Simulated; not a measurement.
Molecular dynamics of Si2H8O (part 1 of 3)

- system: Si2H8O
- method: RKS LDA/6-31G*

It belongs to a series of runs on one base structure; here: dynamics from the highest image of the converged band. Figures and captions count atoms from 1; the log counts them from 0 in places.

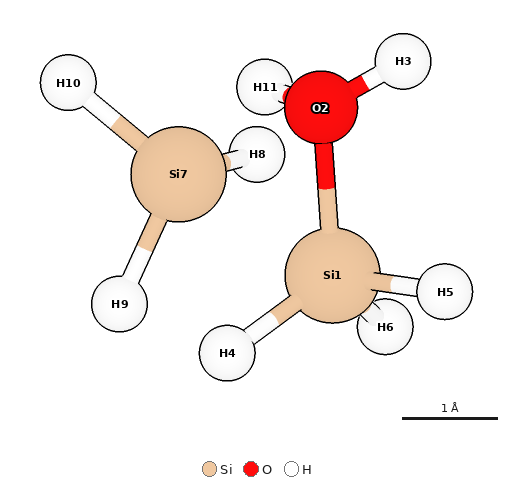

Figure 1. The input geometry (ball-and-stick view, seen at a tilt; atoms are numbered from 1 in the order of the input).

The input:
```yaml
crystal:
  periodic: [false, false, false]
  atoms:
    - { symbol: Si, position_ang: [0.084717, -0.078723, 0.022128] }
    - { symbol: O, position_ang: [-0.149378, 0.207526, 1.854781] }
    - { symbol: H, position_ang: [-1.09201, 0.237965, 2.162593] }
    - { symbol: H, position_ang: [1.349613, 0.559097, -0.445705] }
    - { symbol: H, position_ang: [-1.016444, 0.939821, -0.214253] }
    - { symbol: H, position_ang: [-0.370366, -1.23049, -0.83436] }
    - { symbol: Si, position_ang: [1.415943, -2.20523, 1.041909] }
    - { symbol: H, position_ang: [0.542106, -3.423443, 0.862256] }
    - { symbol: H, position_ang: [2.303002, -2.173072, -0.178616] }
    - { symbol: H, position_ang: [2.350515, -2.542553, 2.184959] }
    - { symbol: H, position_ang: [0.369906, -0.739797, 2.025909] }
basis:
  gaussian: { orbitals: "6-31G*" }
hamiltonian:
  xc: lda
md:
  timestep: 0.5
  n_steps: 200
  ensemble: nve
  temperature: 100.0
  initial_velocities: maxwell_boltzmann
  seed: 2211
```

Run on 1 thread of Arm Neoverse V2, 24 GiB of memory available, shared host.

Run as:
```bash
dft run input.yaml --threads 1 --pin off --max-ram 2048MiB --backend cpu --events-out ev --progress --plain --runs-dir out
```

What the program printed:
```
Engine: dft, aarch64-unknown-linux-gnu
Functional definition: SPW92
  exchange = slater_x
  correlation = pw_c
915 factors; their error is unknown
mean field evaluation 1: about -17845.5484 eV, gradient 4.3e1 eV
mean field evaluation 2: about -17837.3015 eV, gradient 8.2e1 eV
mean field evaluation 4: about -17849.3498 eV, gradient 3.0e0 eV
mean field evaluation 8: about -17849.3852 eV, gradient 5.1e-2 eV
mean field evaluation 16: about -17849.3097 eV, gradient 3.6e-5 eV
mean field -17849.30973135 eV, -655.9500339304 hartree, gradient 3.6e-5 eV, S^2 0.000000; 0 other end points of the search recorded, 0 dependent functions left out
the calculation of the forces begins
reference -17849.30976844 eV, -655.9500352935 hartree; 22, 22 occupied and 47, 47 virtual orbitals, 915 factors
md step     0: t =     0.00 fs  T =   100.0 K  F+E_penalty+E_count = -17849.30973135 eV  E_kin = 0.116334 eV  conserved = -17849.19339735 eV  (25 SCF iters)
these checks for a lower state are left out or cut short: starts, cluster_reference, orbital_swaps, neighbouring_geometries, increment
915 factors; their error is unknown
mean field -17849.30812980 eV, -655.9499750745 hartree, gradient 7.7e-5 eV, S^2 0.000000; 0 other end points of the search recorded, 0 dependent functions left out
the calculation of the forces begins
reference -17849.30816687 eV, -655.9499764369 hartree; 22, 22 occupied and 47, 47 virtual orbitals, 915 factors
md step     1: t =     0.50 fs  T =    98.6 K  F+E_penalty+E_count = -17849.30812980 eV  E_kin = 0.114750 eV  conserved = -17849.19337950 eV  (26 SCF iters)
[... from here on the SCF iterations and repeated set-up lines of each step are left out, up to the last step ...]
md step     2: t =     1.00 fs  T =    94.8 K  F+E_penalty+E_count = -17849.30357920 eV  E_kin = 0.110243 eV  conserved = -17849.19333663 eV  (25 SCF iters)
md step     3: t =     1.50 fs  T =    88.9 K  F+E_penalty+E_count = -17849.29674603 eV  E_kin = 0.103469 eV  conserved = -17849.19327705 eV  (25 SCF iters)
md step     4: t =     2.00 fs  T =    82.0 K  F+E_penalty+E_count = -17849.28856706 eV  E_kin = 0.095356 eV  conserved = -17849.19321061 eV  (26 SCF iters)
md step     5: t =     2.50 fs  T =    74.7 K  F+E_penalty+E_count = -17849.28008988 eV  E_kin = 0.086942 eV  conserved = -17849.19314768 eV  (23 SCF iters)
md step     6: t =     3.00 fs  T =    68.1 K  F+E_penalty+E_count = -17849.27231057 eV  E_kin = 0.079214 eV  conserved = -17849.19309673 eV  (22 SCF iters)
md step     7: t =     3.50 fs  T =    62.7 K  F+E_penalty+E_count = -17849.26603743 eV  E_kin = 0.072974 eV  conserved = -17849.19306349 eV  (22 SCF iters)
md step     8: t =     4.00 fs  T =    59.1 K  F+E_penalty+E_count = -17849.26179769 eV  E_kin = 0.068747 eV  conserved = -17849.19305064 eV  (21 SCF iters)
md step     9: t =     4.50 fs  T =    57.4 K  F+E_penalty+E_count = -17849.25979430 eV  E_kin = 0.066736 eV  conserved = -17849.19305781 eV  (23 SCF iters)
md step    10: t =     5.00 fs  T =    57.4 K  F+E_penalty+E_count = -17849.25991106 eV  E_kin = 0.066829 eV  conserved = -17849.19308233 eV  (22 SCF iters)
md step    11: t =     5.50 fs  T =    59.0 K  F+E_penalty+E_count = -17849.26175561 eV  E_kin = 0.068636 eV  conserved = -17849.19311990 eV  (22 SCF iters)
md step    12: t =     6.00 fs  T =    61.5 K  F+E_penalty+E_count = -17849.26472770 eV  E_kin = 0.071562 eV  conserved = -17849.19316563 eV  (23 SCF iters)
md step    13: t =     6.50 fs  T =    64.4 K  F+E_penalty+E_count = -17849.26810009 eV  E_kin = 0.074886 eV  conserved = -17849.19321434 eV  (25 SCF iters)
md step    14: t =     7.00 fs  T =    66.9 K  F+E_penalty+E_count = -17849.27110488 eV  E_kin = 0.077845 eV  conserved = -17849.19325994 eV  (25 SCF iters)
md step    15: t =     7.50 fs  T =    68.5 K  F+E_penalty+E_count = -17849.27302686 eV  E_kin = 0.079730 eV  conserved = -17849.19329652 eV  (25 SCF iters)
md step    16: t =     8.00 fs  T =    68.8 K  F+E_penalty+E_count = -17849.27330051 eV  E_kin = 0.079983 eV  conserved = -17849.19331779 eV  (25 SCF iters)
md step    17: t =     8.50 fs  T =    67.3 K  F+E_penalty+E_count = -17849.27160911 eV  E_kin = 0.078291 eV  conserved = -17849.19331837 eV  (25 SCF iters)
md step    18: t =     9.00 fs  T =    64.2 K  F+E_penalty+E_count = -17849.26796944 eV  E_kin = 0.074675 eV  conserved = -17849.19329472 eV  (25 SCF iters)
md step    19: t =     9.50 fs  T =    59.8 K  F+E_penalty+E_count = -17849.26277927 eV  E_kin = 0.069531 eV  conserved = -17849.19324779 eV  (25 SCF iters)
md step    20: t =    10.00 fs  T =    54.7 K  F+E_penalty+E_count = -17849.25679925 eV  E_kin = 0.063615 eV  conserved = -17849.19318377 eV  (25 SCF iters)
md step    21: t =    10.50 fs  T =    49.8 K  F+E_penalty+E_count = -17849.25105458 eV  E_kin = 0.057941 eV  conserved = -17849.19311339 eV  (22 SCF iters)
md step    22: t =    11.00 fs  T =    46.1 K  F+E_penalty+E_count = -17849.24666359 eV  E_kin = 0.053613 eV  conserved = -17849.19305042 eV  (22 SCF iters)
md step    23: t =    11.50 fs  T =    44.4 K  F+E_penalty+E_count = -17849.24462254 eV  E_kin = 0.051614 eV  conserved = -17849.19300820 eV  (22 SCF iters)
md step    24: t =    12.00 fs  T =    45.2 K  F+E_penalty+E_count = -17849.24559700 eV  E_kin = 0.052601 eV  conserved = -17849.19299634 eV  (22 SCF iters)
md step    25: t =    12.50 fs  T =    48.8 K  F+E_penalty+E_count = -17849.24977282 eV  E_kin = 0.056755 eV  conserved = -17849.19301792 eV  (22 SCF iters)
md step    26: t =    13.00 fs  T =    54.8 K  F+E_penalty+E_count = -17849.25680844 eV  E_kin = 0.063740 eV  conserved = -17849.19306859 eV  (22 SCF iters)
md step    27: t =    13.50 fs  T =    62.5 K  F+E_penalty+E_count = -17849.26590287 eV  E_kin = 0.072765 eV  conserved = -17849.19313739 eV  (25 SCF iters)
md step    28: t =    14.00 fs  T =    71.1 K  F+E_penalty+E_count = -17849.27596438 eV  E_kin = 0.082754 eV  conserved = -17849.19321011 eV  (25 SCF iters)
md step    29: t =    14.50 fs  T =    79.6 K  F+E_penalty+E_count = -17849.28583537 eV  E_kin = 0.092563 eV  conserved = -17849.19327209 eV  (25 SCF iters)
md step    30: t =    15.00 fs  T =    87.0 K  F+E_penalty+E_count = -17849.29452098 eV  E_kin = 0.101209 eV  conserved = -17849.19331202 eV  (25 SCF iters)
md step    31: t =    15.50 fs  T =    92.9 K  F+E_penalty+E_count = -17849.30136842 eV  E_kin = 0.108045 eV  conserved = -17849.19332380 eV  (25 SCF iters)
md step    32: t =    16.00 fs  T =    97.0 K  F+E_penalty+E_count = -17849.30616504 eV  E_kin = 0.112858 eV  conserved = -17849.19330701 eV  (25 SCF iters)
md step    33: t =    16.50 fs  T =    99.6 K  F+E_penalty+E_count = -17849.30914796 eV  E_kin = 0.115882 eV  conserved = -17849.19326593 eV  (25 SCF iters)
md step    34: t =    17.00 fs  T =   101.2 K  F+E_penalty+E_count = -17849.31094122 eV  E_kin = 0.117734 eV  conserved = -17849.19320727 eV  (25 SCF iters)
md step    35: t =    17.50 fs  T =   102.6 K  F+E_penalty+E_count = -17849.31245184 eV  E_kin = 0.119314 eV  conserved = -17849.19313832 eV  (25 SCF iters)
md step    36: t =    18.00 fs  T =   104.6 K  F+E_penalty+E_count = -17849.31475576 eV  E_kin = 0.121690 eV  conserved = -17849.19306557 eV  (24 SCF iters)
md step    37: t =    18.50 fs  T =   108.3 K  F+E_penalty+E_count = -17849.31899466 eV  E_kin = 0.126001 eV  conserved = -17849.19299414 eV  (24 SCF iters)
md step    38: t =    19.00 fs  T =   114.6 K  F+E_penalty+E_count = -17849.32629222 eV  E_kin = 0.133364 eV  conserved = -17849.19292818 eV  (24 SCF iters)
md step    39: t =    19.50 fs  T =   124.5 K  F+E_penalty+E_count = -17849.33768625 eV  E_kin = 0.144815 eV  conserved = -17849.19287163 eV  (24 SCF iters)
md step    40: t =    20.00 fs  T =   138.6 K  F+E_penalty+E_count = -17849.35407033 eV  E_kin = 0.161243 eV  conserved = -17849.19282767 eV  (24 SCF iters)
md step    41: t =    20.50 fs  T =   157.6 K  F+E_penalty+E_count = -17849.37614427 eV  E_kin = 0.183345 eV  conserved = -17849.19279963 eV  (26 SCF iters)
md step    42: t =    21.00 fs  T =   181.9 K  F+E_penalty+E_count = -17849.40437110 eV  E_kin = 0.211581 eV  conserved = -17849.19279035 eV  (24 SCF iters)
md step    43: t =    21.50 fs  T =   211.6 K  F+E_penalty+E_count = -17849.43894290 eV  E_kin = 0.246140 eV  conserved = -17849.19280268 eV  (24 SCF iters)
md step    44: t =    22.00 fs  T =   246.6 K  F+E_penalty+E_count = -17849.47975005 eV  E_kin = 0.286909 eV  conserved = -17849.19284152 eV  (24 SCF iters)
md step    45: t =    22.50 fs  T =   286.6 K  F+E_penalty+E_count = -17849.52633454 eV  E_kin = 0.333420 eV  conserved = -17849.19291434 eV  (24 SCF iters)
md step    46: t =    23.00 fs  T =   330.7 K  F+E_penalty+E_count = -17849.57780551 eV  E_kin = 0.384772 eV  conserved = -17849.19303358 eV  (24 SCF iters)
md step    47: t =    23.50 fs  T =   377.8 K  F+E_penalty+E_count = -17849.63268647 eV  E_kin = 0.439468 eV  conserved = -17849.19321802 eV  (24 SCF iters)
md step    48: t =    24.00 fs  T =   425.7 K  F+E_penalty+E_count = -17849.68868205 eV  E_kin = 0.495193 eV  conserved = -17849.19348915 eV  (24 SCF iters)
md step    49: t =    24.50 fs  T =   471.5 K  F+E_penalty+E_count = -17849.74241001 eV  E_kin = 0.548547 eV  conserved = -17849.19386277 eV  (23 SCF iters)
md step    50: t =    25.00 fs  T =   511.4 K  F+E_penalty+E_count = -17849.78923524 eV  E_kin = 0.594905 eV  conserved = -17849.19433043 eV  (24 SCF iters)
md step    51: t =    25.50 fs  T =   540.4 K  F+E_penalty+E_count = -17849.82347894 eV  E_kin = 0.628648 eV  conserved = -17849.19483115 eV  (23 SCF iters)
md step    52: t =    26.00 fs  T =   553.7 K  F+E_penalty+E_count = -17849.83939682 eV  E_kin = 0.644168 eV  conserved = -17849.19522886 eV  (23 SCF iters)
md step    53: t =    26.50 fs  T =   548.4 K  F+E_penalty+E_count = -17849.83324931 eV  E_kin = 0.637935 eV  conserved = -17849.19531388 eV  (24 SCF iters)
md step    54: t =    27.00 fs  T =   525.6 K  F+E_penalty+E_count = -17849.80634218 eV  E_kin = 0.611469 eV  conserved = -17849.19487331 eV  (24 SCF iters)
md step    55: t =    27.50 fs  T =   493.4 K  F+E_penalty+E_count = -17849.76789897 eV  E_kin = 0.574048 eV  conserved = -17849.19385088 eV  (23 SCF iters)
md step    56: t =    28.00 fs  T =   466.7 K  F+E_penalty+E_count = -17849.73542802 eV  E_kin = 0.542908 eV  conserved = -17849.19252039 eV  (23 SCF iters)
md step    57: t =    28.50 fs  T =   463.1 K  F+E_penalty+E_count = -17849.73023307 eV  E_kin = 0.538751 eV  conserved = -17849.19148248 eV  (22 SCF iters)
md step    58: t =    29.00 fs  T =   496.0 K  F+E_penalty+E_count = -17849.76840529 eV  E_kin = 0.577064 eV  conserved = -17849.19134118 eV  (23 SCF iters)
md step    59: t =    29.50 fs  T =   567.2 K  F+E_penalty+E_count = -17849.85206119 eV  E_kin = 0.659808 eV  conserved = -17849.19225278 eV  (23 SCF iters)
md step    60: t =    30.00 fs  T =   664.8 K  F+E_penalty+E_count = -17849.96715277 eV  E_kin = 0.773366 eV  conserved = -17849.19378720 eV  (23 SCF iters)
md step    61: t =    30.50 fs  T =   768.9 K  F+E_penalty+E_count = -17850.08974966 eV  E_kin = 0.894494 eV  conserved = -17849.19525599 eV  (23 SCF iters)
md step    62: t =    31.00 fs  T =   859.7 K  F+E_penalty+E_count = -17850.19622960 eV  E_kin = 1.000067 eV  conserved = -17849.19616237 eV  (23 SCF iters)
md step    63: t =    31.50 fs  T =   923.7 K  F+E_penalty+E_count = -17850.27098413 eV  E_kin = 1.074602 eV  conserved = -17849.19638230 eV  (23 SCF iters)
md step    64: t =    32.00 fs  T =   956.5 K  F+E_penalty+E_count = -17850.30875570 eV  E_kin = 1.112689 eV  conserved = -17849.19606641 eV  (25 SCF iters)
md step    65: t =    32.50 fs  T =   960.4 K  F+E_penalty+E_count = -17850.31277169 eV  E_kin = 1.117317 eV  conserved = -17849.19545484 eV  (22 SCF iters)
md step    66: t =    33.00 fs  T =   942.6 K  F+E_penalty+E_count = -17850.29129089 eV  E_kin = 1.096537 eV  conserved = -17849.19475384 eV  (22 SCF iters)
md step    67: t =    33.50 fs  T =   911.5 K  F+E_penalty+E_count = -17850.25445932 eV  E_kin = 1.060366 eV  conserved = -17849.19409332 eV  (23 SCF iters)
md step    68: t =    34.00 fs  T =   875.6 K  F+E_penalty+E_count = -17850.21219242 eV  E_kin = 1.018652 eV  conserved = -17849.19354042 eV  (23 SCF iters)
md step    69: t =    34.50 fs  T =   842.3 K  F+E_penalty+E_count = -17850.17301469 eV  E_kin = 0.979895 eV  conserved = -17849.19311934 eV  (22 SCF iters)
md step    70: t =    35.00 fs  T =   817.2 K  F+E_penalty+E_count = -17850.14355947 eV  E_kin = 0.950727 eV  conserved = -17849.19283295 eV  (23 SCF iters)
md step    71: t =    35.50 fs  T =   804.4 K  F+E_penalty+E_count = -17850.12842831 eV  E_kin = 0.935753 eV  conserved = -17849.19267518 eV  (23 SCF iters)
md step    72: t =    36.00 fs  T =   805.9 K  F+E_penalty+E_count = -17850.13022066 eV  E_kin = 0.937583 eV  conserved = -17849.19263803 eV  (23 SCF iters)
md step    73: t =    36.50 fs  T =   822.6 K  F+E_penalty+E_count = -17850.14962943 eV  E_kin = 0.956916 eV  conserved = -17849.19271304 eV  (22 SCF iters)
md step    74: t =    37.00 fs  T =   853.3 K  F+E_penalty+E_count = -17850.18555874 eV  E_kin = 0.992666 eV  conserved = -17849.19289289 eV  (22 SCF iters)
md step    75: t =    37.50 fs  T =   895.8 K  F+E_penalty+E_count = -17850.23524153 eV  E_kin = 1.042070 eV  conserved = -17849.19317115 eV  (22 SCF iters)
md step    76: t =    38.00 fs  T =   946.3 K  F+E_penalty+E_count = -17850.29435922 eV  E_kin = 1.100819 eV  conserved = -17849.19354020 eV  (23 SCF iters)
md step    77: t =    38.50 fs  T =   999.9 K  F+E_penalty+E_count = -17850.35719255 eV  E_kin = 1.163205 eV  conserved = -17849.19398730 eV  (22 SCF iters)
md step    78: t =    39.00 fs  T =  1050.8 K  F+E_penalty+E_count = -17850.41686869 eV  E_kin = 1.222382 eV  conserved = -17849.19448681 eV  (22 SCF iters)
md step    79: t =    39.50 fs  T =  1092.4 K  F+E_penalty+E_count = -17850.46582353 eV  E_kin = 1.270836 eV  conserved = -17849.19498763 eV  (22 SCF iters)
md step    80: t =    40.00 fs  T =  1118.5 K  F+E_penalty+E_count = -17850.49665457 eV  E_kin = 1.301253 eV  conserved = -17849.19540176 eV  (22 SCF iters)
md step    81: t =    40.50 fs  T =  1124.3 K  F+E_penalty+E_count = -17850.50352401 eV  E_kin = 1.307922 eV  conserved = -17849.19560181 eV  (22 SCF iters)
md step    82: t =    41.00 fs  T =  1107.7 K  F+E_penalty+E_count = -17850.48411900 eV  E_kin = 1.288678 eV  conserved = -17849.19544105 eV  (22 SCF iters)
md step    83: t =    41.50 fs  T =  1071.9 K  F+E_penalty+E_count = -17850.44179187 eV  E_kin = 1.246972 eV  conserved = -17849.19481962 eV  (22 SCF iters)
md step    84: t =    42.00 fs  T =  1025.6 K  F+E_penalty+E_count = -17850.38685582 eV  E_kin = 1.193065 eV  conserved = -17849.19379049 eV  (22 SCF iters)
md step    85: t =    42.50 fs  T =   982.4 K  F+E_penalty+E_count = -17850.33554265 eV  E_kin = 1.142911 eV  conserved = -17849.19263119 eV  (22 SCF iters)
md step    86: t =    43.00 fs  T =   957.5 K  F+E_penalty+E_count = -17850.30567899 eV  E_kin = 1.113894 eV  conserved = -17849.19178502 eV  (22 SCF iters)
md step    87: t =    43.50 fs  T =   961.4 K  F+E_penalty+E_count = -17850.31008847 eV  E_kin = 1.118457 eV  conserved = -17849.19163099 eV  (24 SCF iters)
md step    88: t =    44.00 fs  T =   996.1 K  F+E_penalty+E_count = -17850.35105504 eV  E_kin = 1.158822 eV  conserved = -17849.19223278 eV  (22 SCF iters)
md step    89: t =    44.50 fs  T =  1053.9 K  F+E_penalty+E_count = -17850.41937389 eV  E_kin = 1.226078 eV  conserved = -17849.19329560 eV  (22 SCF iters)
md step    90: t =    45.00 fs  T =  1121.1 K  F+E_penalty+E_count = -17850.49860982 eV  E_kin = 1.304239 eV  conserved = -17849.19437064 eV  (22 SCF iters)
md step    91: t =    45.50 fs  T =  1183.3 K  F+E_penalty+E_count = -17850.57170548 eV  E_kin = 1.376589 eV  conserved = -17849.19511600 eV  (22 SCF iters)
```
